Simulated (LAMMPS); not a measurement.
# How P₂O₅ glass is made in a simulation

63 atoms are held at 5000 K as a melt and then, over the shaded 470 ps, cooled to 300 K at 10 K/ps at fixed volume, with the pair potential of Pedone and co-workers (2006) in LAMMPS; after 10 ps more at zero pressure the cell has 2.53 g/cm³. Dots are single snapshots, and so few atoms make the temperature jump about.

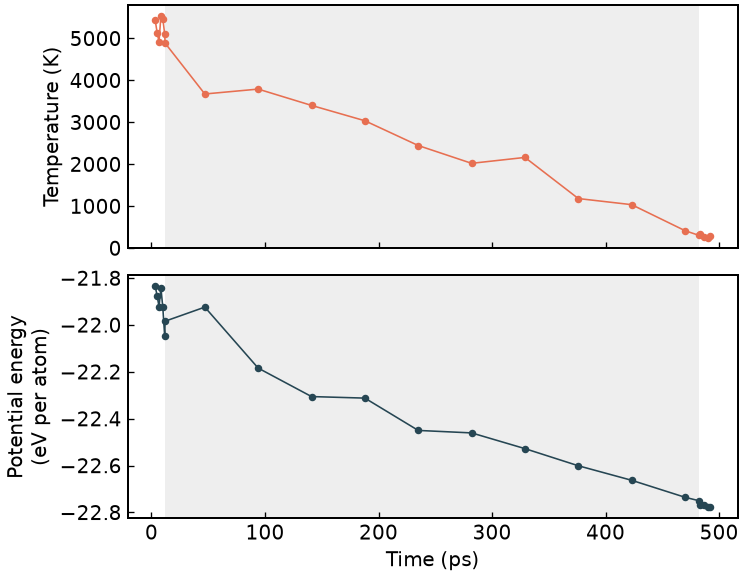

From the melt to the end the potential energy falls by 0.84 eV per atom. Atoms that swing about fixed places lose 3/2 k_B of it for each kelvin, 0.63 eV from the mean 5175 K of the melt to 267 K; the other 0.21 eV goes with the change of structure, and with the wider swings of a melt. 10 K/ps is 1 × 10¹³ K/s, far faster than a real melt is cooled.

The run (LAMMPS, preparing the cell, P2O5, 63 atoms) took 74 s on 1 thread of Arm Neoverse V2, shared host.
